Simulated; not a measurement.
**CH3Al: single-point calculation**

System: CH3Al.
Method: HF/def2-TZVPP, RHF.

The geometry was optimised with B3LYP/def2-SVP.

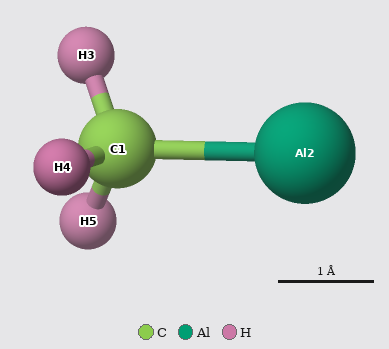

Fig. 1: The structure as given in the input (ball-and-stick view, seen at a tilt; atoms are numbered from 1 in the order of the input). Sticks mark near contacts. Bond lengths as drawn: Al–C 2.00 Å and C–H 1.11 Å.

## Input
```yaml
crystal:
  periodic: [false, false, false]
  atoms:
    - {symbol: C, position_ang: [-0.409077, 0.494020, -0.312740]}
    - {symbol: Al, position_ang: [0.739156, -0.892675, 0.564947]}
    - {symbol: H, position_ang: [0.052664, 1.500426, -0.274745]}
    - {symbol: H, position_ang: [-1.401872, 0.578578, 0.171732]}
    - {symbol: H, position_ang: [-0.592470, 0.265851, -1.381294]}
basis:
  gaussian:
    orbitals: def2-TZVPP
hamiltonian:
  xc: hf
```

Machine: 1 thread of Arm Neoverse V1, 112 GiB of memory available, shared host.

Run as:
```bash
dft run job.yaml --threads 1 --pin off --max-ram 3480MiB --events-out events.jsonl --progress --plain --runs-dir runs
```

## Output
```
Functional definition: HF
  name "HF"
  exchange = exact_x
  correlation = 0
737 factors; their error is unknown
mean field evaluation 1: about -7658.0039 eV, gradient 3.0e1 eV
mean field evaluation 2: about -7659.9536 eV, gradient 1.5e1 eV
mean field evaluation 4: about -7660.5525 eV, gradient 3.7e-1 eV
mean field evaluation 8: about -7660.6096 eV, gradient 2.2e-5 eV
mean field -7660.60960717 eV, -281.5222105157 hartree, gradient 2.2e-5 eV, S^2 0.000000; 0 other end points of the search recorded, 0 dependent functions left out
reference -7660.60960717 eV, -281.5222105157 hartree; 11, 11 occupied and 104, 104 virtual orbitals, 737 factors
Total energy: -7660.60960717 eV, -281.5222105157 hartree
```

## Key numbers

| quantity | value |
| --- | --- |
| outcome | converged |
| total energy | −281.522211 hartree |
| basis functions | 115 |
| SCF solution under orbital rotations | stable |
| wall time | 0.68 s |
| peak memory | 0.14 GiB |
